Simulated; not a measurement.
Be3Te4Ir (8 atoms in the cell), run with an electronic-structure code.

```
crystal:
  lattice:
    - [5.5695796984, 0.0, 0.0]
    - [0.0, 5.5695796984, 0.0]
    - [0.0, 0.0, 5.5695796984]
  atoms:
    - { symbol: Be, position: [0.5, 0.0, 0.0] }
    - { symbol: Be, position: [0.0, 0.5, 0.0] }
    - { symbol: Be, position: [0.0, 0.0, 0.5] }
    - { symbol: Te, position: [0.2745985826, 0.2745985826, 0.2745985826] }
    - { symbol: Te, position: [0.2745985826, 0.7254014174, 0.7254014174] }
    - { symbol: Te, position: [0.7254014174, 0.7254014174, 0.2745985826] }
    - { symbol: Te, position: [0.7254014174, 0.2745985826, 0.7254014174] }
    - { symbol: Ir, position: [0.0, 0.0, 0.0] }
basis:
  ecutwfc: 420
kpoints:
  mp_grid: { grid: [8, 8, 8] }
hamiltonian:
  xc: pbe
scf:
  occupations: { method: methfessel_paxton, width: 1.0 }
  max_iter: 100
output:
  forces: true
  eigenvalues: true
  stress: true
```

Run as:
```bash
dft run input.yaml --threads 1 --pin off --max-ram 2560MiB --backend cpu --events-out ev --progress --plain --runs-dir out
```

**What does the convergence history look like?**

It converged, after 8 iterations. The residual falls at every step. The input holds a fault (a smearing of electronvolts). The SCF closed all the same, which doesn't make the results meaningful for the real system.

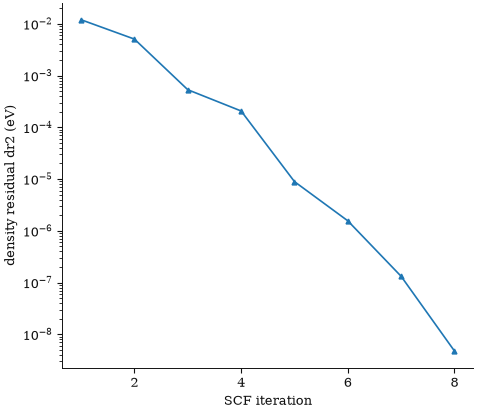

SCF iterations of a calculation: density residual dr2. The starting density is a sum of atomic densities corrected by a trained network.

The run behind this (8 atoms in its input) needed 62 s of wall time on one thread of Arm Neoverse N1, with a peak memory of 0.53 GiB. The host was shared with other jobs. The program was a development build.
